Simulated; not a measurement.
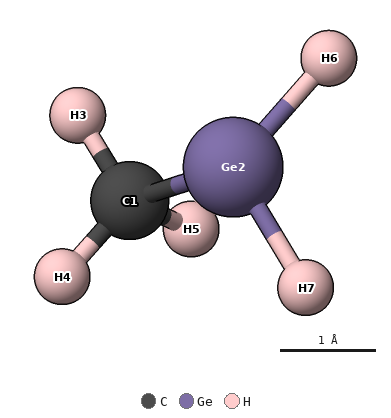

Figure 1. The structure as given in the input (ball-and-stick view, seen at a tilt; atoms are numbered from 1 in the order of the input). Sticks mark near contacts.

**Run report: CH$_{5}$Ge, single-point calculation**

System: CH$_{5}$Ge, multiplicity 4, SMILES [CH3][GeH2].
Method: BHLYP/def2-TZVP, UKS.

The geometry is that of the parent species in another charge or spin state. The geometry comes from this level: PBE0-D4/def2-TZVP.

What the program printed
```
Functional definition: BHLYP
  name "BHLYP"
  parameter a = 0.5
  exchange = (1 - a)*b88_x + a*exact_x
  correlation = lyp_c
1947 factors; integrals over basis functions are off by at most 4.7e-9 eV
mean field evaluation 1: about -57619.5135 eV, gradient 3.5e1 eV
mean field evaluation 2: about -57603.7032 eV, gradient 5.5e1 eV
mean field evaluation 4: about -57625.6599 eV, gradient 3.0e0 eV
mean field evaluation 8: about -57625.9031 eV, gradient 6.7e-1 eV
mean field evaluation 16: about -57626.3601 eV, gradient 6.4e-1 eV
mean field evaluation 32: about -57626.3833 eV, gradient 1.2e-8 eV
mean field evaluation 64: about -57626.3831 eV, gradient 1.2e-2 eV
mean field -57626.75779847 eV, -2117.7442882746 hartree, gradient 4.0e-8 eV, S^2 3.755915; 12 other end points of the search recorded, 0 dependent functions left out
reference -57626.75782482 eV, -2117.7442892427 hartree; 23, 20 occupied and 86, 89 virtual orbitals, 1947 factors
Total energy: -57626.75782482 eV, -2117.7442892427 hartree
```

This output came from the following input.

The input
```yaml
crystal:
  periodic: [false, false, false]
  atoms:
    - {symbol: C, position_ang: [-0.247600, -0.809300, -0.206400]}
    - {symbol: Ge, position_ang: [0.396000, 0.824800, 0.663000]}
    - {symbol: H, position_ang: [-1.153200, -1.166400, 0.283800]}
    - {symbol: H, position_ang: [0.513100, -1.588100, -0.157000]}
    - {symbol: H, position_ang: [-0.473200, -0.603400, -1.255600]}
    - {symbol: H, position_ang: [-0.673100, 1.940800, 0.621200]}
    - {symbol: H, position_ang: [1.699200, 1.333700, 0.005300]}
basis:
  gaussian:
    orbitals: def2-TZVP
magnetization:
  spin_polarized: true
  initial_magnetization: 3
hamiltonian:
  xc: {name: BHLYP}
accuracy: high
output: {orbitals: {seedname: orbitals}}
```

Run as:
```bash
dft run in.yaml --threads 1 --pin off --max-ram 3480MiB --events-out events.jsonl --progress --plain --runs-dir runs
```

Summary

```tsv
quantity	value
outcome	converged
total energy	−2117.744289 hartree
basis functions	109
⟨S²⟩	3.756
SCF solution under orbital rotations	stable
HOMO (either spin)	−2.08 eV
LUMO (either spin)	−6.08 eV
hardware	1 thread of Arm Neoverse V2, 24 GiB of memory available, shared host
wall time	51 s
peak memory	0.46 GiB
```
